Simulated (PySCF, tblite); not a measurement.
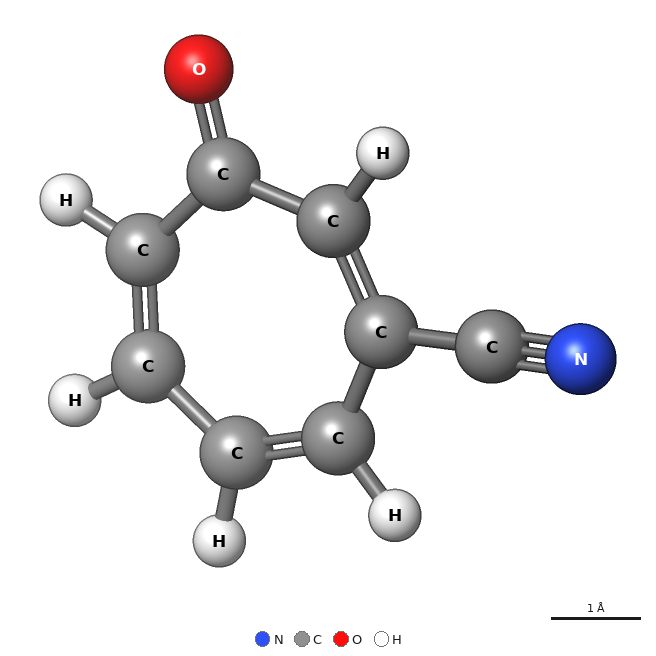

Rendered structure (ball-and-stick style).

The geometry was computed by an optimisation with GFN2-xTB. A GFN2-xTB frequency run at this geometry shows a minimum.

**What is the molecular formula?**

C₈H₅NO, 15 atoms: 8 carbon, 5 hydrogen, 1 nitrogen and 1 oxygen.

**Count the bonded pairs by element.**

8 C–C, 5 C–H, 1 C–N, 1 C–O.

**What is its SMILES?**

N#Cc1ccccc(=O)c1

**Describe its rings.**

Independent rings (smallest set): 1 of 7 members, 1 of them aromatic.

More results for the same structure follow; atom numbers are the same in all pictures, views and colours differ.

### Geometry

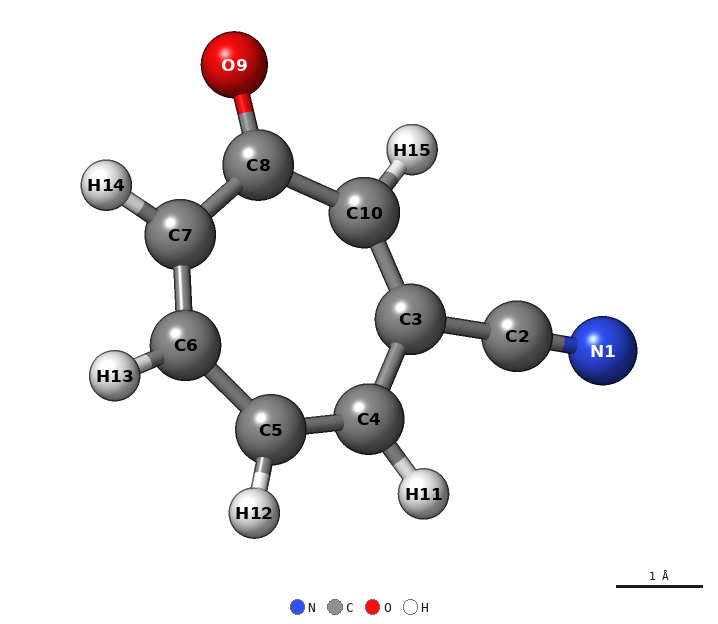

The atoms are numbered. A GFN2-xTB frequency run at this geometry shows a minimum.

Which atoms are bonded, and how long are the bonds?

| bond | length (Å) | order |
| --- | --- | --- |
| N1–C2 | 1.145 | triple |
| C2–C3 | 1.425 | single |
| C3–C4 | 1.431 | aromatic |
| C3–C10 | 1.359 | aromatic |
| C4–C5 | 1.354 | aromatic |
| C4–H11 | 1.083 | single |
| C5–C6 | 1.423 | aromatic |
| C5–H12 | 1.083 | single |
| C6–C7 | 1.350 | aromatic |
| C6–H13 | 1.084 | single |
| C7–C8 | 1.462 | aromatic |
| C7–H14 | 1.084 | single |
| C8–O9 | 1.223 | double |
| C8–C10 | 1.462 | aromatic |
| C10–H15 | 1.086 | single |

### Dipole moment

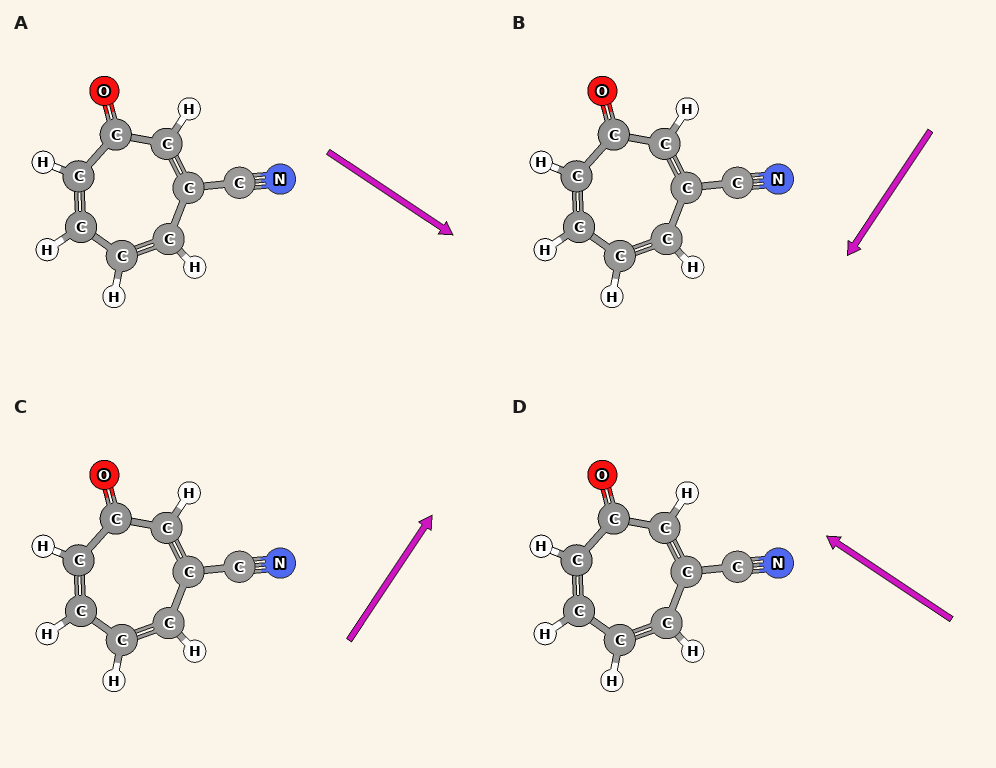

The same molecule four times, each with an arrow. A GFN2-xTB frequency run at this geometry shows a minimum. Properties computed with PBE0/pcSseg-1, gas phase (PySCF 2.14.0).

**Which arrow points along the dipole moment, from the negative to the positive end?**

B. The dipole moment is 5.20 D.

### NMR shielding

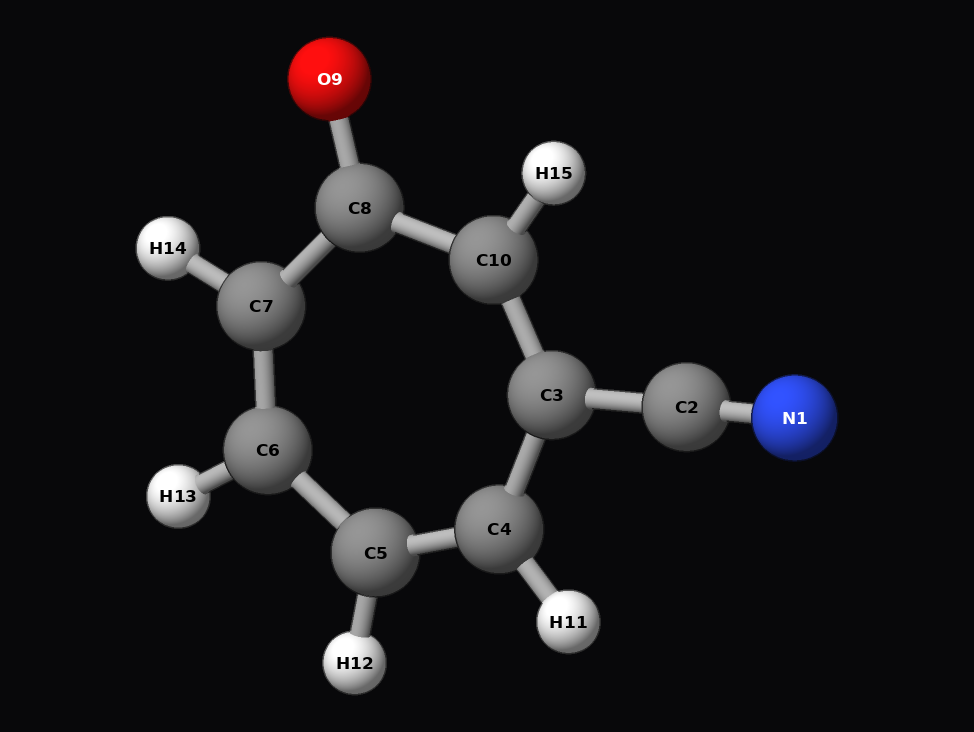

A GFN2-xTB frequency run at this geometry shows a minimum. Level of theory: GIAO PBE0/pcSseg-1 NMR shielding, non-relativistic, gas phase (PySCF 2.14.0). Principal shieldings σ11 ≤ σ22 ≤ σ33, span Ω = σ33 − σ11, skew κ = 3(σiso − σ22)/Ω.

Give the shielding tensors of the O atoms.

| atom | σ11 | σ22 | σ33 | σiso | Ω | κ |
| --- | --- | --- | --- | --- | --- | --- |
| O9 | −881.3 | −340.2 | 302.1 | −306.5 | 1183.4 | 0.09 |

Shieldings and span in ppm.

### Quadrupole coupling

A GFN2-xTB frequency run at this geometry shows a minimum. Electric field gradients from the ground-state density, PBE0/pcSseg-1 (PySCF 2.14.0), non-relativistic apart from any core potentials.

Give the largest field-gradient component, the quadrupole coupling constant and the asymmetry for 14N at N1 (Q = 20.44 mb), 17O at O9 (Q = −25.6 mb), 2H at H11 (Q = 2.86 mb), 2H at H12 (Q = 2.86 mb).

| atom | V_zz (a.u.) | e²qQ/h (MHz) | η |
| --- | --- | --- | --- |
| N1 | −0.992 | −4.76 | 0.00 |
| O9 | −1.967 | 11.83 | 0.27 |
| H11 | 0.310 | 0.208 | 0.09 |
| H12 | 0.315 | 0.212 | 0.07 |

Wall-clock times with 15 atoms in the input: PBE0/pcSseg-1 NMR shielding in PySCF, 67 s, on one thread of Intel Xeon at 2.7 GHz. The times give a sense of scale. The hosts were shared, so the times are rough.
